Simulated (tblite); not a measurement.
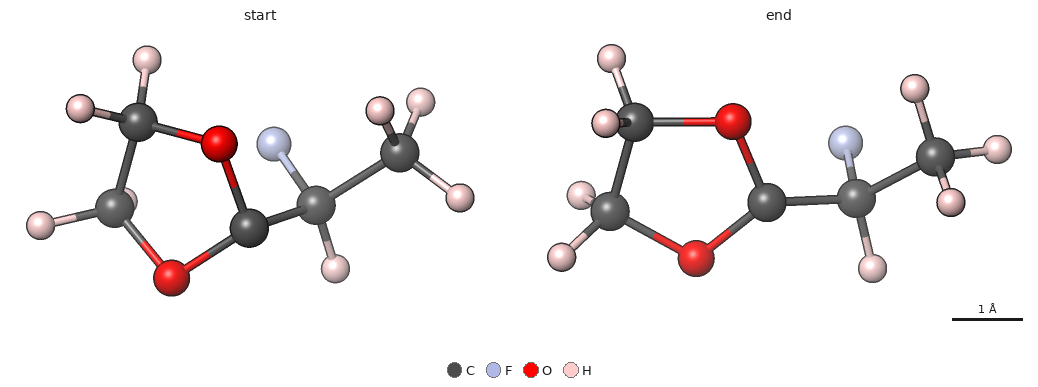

The structure of C₅H₈FO₂ (multiplicity 2) before (left) and after (right) a relaxation, at one scale.

Style: ball-and-stick. Shown at a tilt.

The calculation used tblite, GFN2-xTB geometry optimisation, gas phase. 

What changed between the two?

Answer. After 82 geometry steps the energy has fallen by 18.8 kcal/mol. The atom that moves furthest after the best rigid fit is an H atom (1.10 Å). Largest moves by element: H 1.10 Å, F 0.88 Å, O 0.66 Å, C 0.64 Å. Among the contacts that change: C–C 1.502 → 1.541 Å, C–F 1.382 → 1.418 Å, C–O 1.388 → 1.411 Å, C–C 1.509 → 1.488 Å. Bond angles that change, for instance: C–C–O 107.4° → 118.6°, C–O–C 102.3° → 108.9°, C–C–H 106.6° → 112.8°. Groups turn about C–C by about 25°.

Time and hardware: the GFN2-xTB geometry optimisation behind this (16 atoms in its input) took 0.71 s of wall time on one thread of Arm Neoverse N1, with a peak memory of 0.18 GiB. The host was shared with other jobs, which can slow a run.
